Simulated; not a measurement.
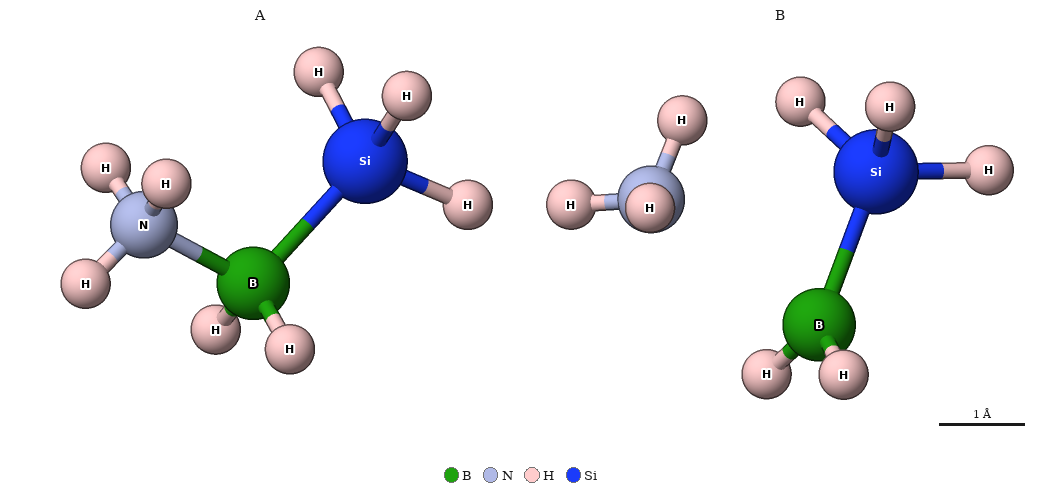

Two geometries of BSiNH$_{8}$, drawn at one scale. One is the start of a relaxation, the other its converged end. The picture is a ball-and-stick view, seen at a tilt.

Level of theory: RKS r2SCANh/6-31G*. Settings: no spin polarisation; force threshold 0.03 eV/Å; at most 50 steps.

> Which of the two is the end point?

Structure A is the relaxed one. The run was meant to prepare an end point of a later path (reaction) calculation, from a guessed geometry; whether the relaxed structure still is that end point isn't judged here. The atom that moves furthest after the best rigid fit is an H atom (1.12 Å). By element the largest moves are H 1.12 Å, B 0.77 Å, N 0.37 Å, Si 0.18 Å. Near-neighbour distances that change, for instance: B–N 2.726 → 1.647 Å, B–Si 1.968 → 2.024 Å, H–N 1.034 → 1.019 Å, B–H 1.198 → 1.211 Å. New bonds form, among them: B–N (2.73 → 1.65 Å). Among the angles between lasting bonds that change: H–B–Si 121.4° → 112.5°, H–B–Si 120.6° → 112.5°, H–B–H 117.7° → 112.5°. After 13 accepted moves (16 points after the start) the energy has fallen by 29.4 kcal/mol. Largest force component: 0.9 eV/Å at the start, 0.0021 eV/Å at the end. The line search rejected the trial steps at points 4, 10, 15 of the run, counted from 0. The forces were under the threshold at step 13 (counted from 0), but the run went on from there. The run took 59 s on 1 thread of Arm Neoverse V2, on a shared host, peak memory 0.15 GiB.

Limits of the set-up: the start holds two separate molecules, 2.5 Å apart at their closest, whose relative position is a soft coordinate and is computed without a dispersion correction.
